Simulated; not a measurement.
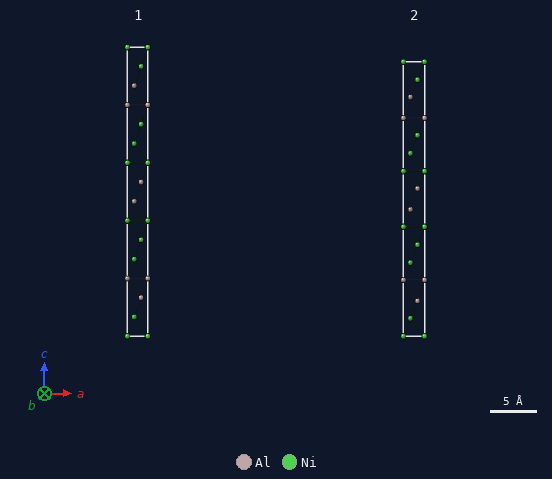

Two geometries of crystalline Al₂Ni₃ (a generated structure, set up in R-3m) (coarse preliminary run), drawn at one scale. One is the start of a relaxation, the other its converged end. The picture is a ball-and-stick view of the conventional cell (3 times the calculation's cell), seen along the b axis. Lengths and directions refer to the drawn axes.

Method: DFT PBE, scalar-relativistic, plane waves, PAW. Set-up: plane-wave cutoff 420 eV; k-point mesh 6 × 6 × 6; occupations gaussian; smearing width 0.1 eV; collinear spin; cell and atoms relaxed; force threshold 0.04 eV/Å; at most 70 steps.

**Which of the two is the end point?**

Structure 2 is the relaxed one. The largest moves relative to the cell, 0.15 Å, are those of Al atoms. By element the largest moves are Al 0.15 Å, Ni 0.04 Å. The drawn cell changes as follows: a = b 2.589 → 2.678 Å (+3.4 %), c 31.714 → 30.114 Å (−5.0 %); the volume changes by +1.6 %. Some distances before and after: Al–Al 2.589 → 2.774 Å, Al–Ni 2.589 → 2.448 Å, Ni–Ni 2.589 → 2.678 Å, Al–Al 2.589 → 2.678 Å. The space group stays R-3m (No. 166). The energy falls by 0.476 eV per cell of the calculation in 3 accepted moves (5 points after the start). The largest force component goes from 2.1 to 0.018 eV/Å. Pressure: 3.05 GPa at the start and 0.20 GPa at the end. The line search rejected the trial step at point 3 of the run. At 1 point the geometry stayed and the basis and grid were re-selected for the new cell (energy shift of 0.8 meV per cell of the calculation at most each time). The program noted that the starting moments weren't kept. The run may lie on a higher electronic state than the lowest, so the end point isn't shown to be the ground-state structure. The run took 2.1 min on 4 threads of Intel(R) Xeon(R) Processor @ 2.70GHz, on a shared host, peak memory 0.72 GiB.
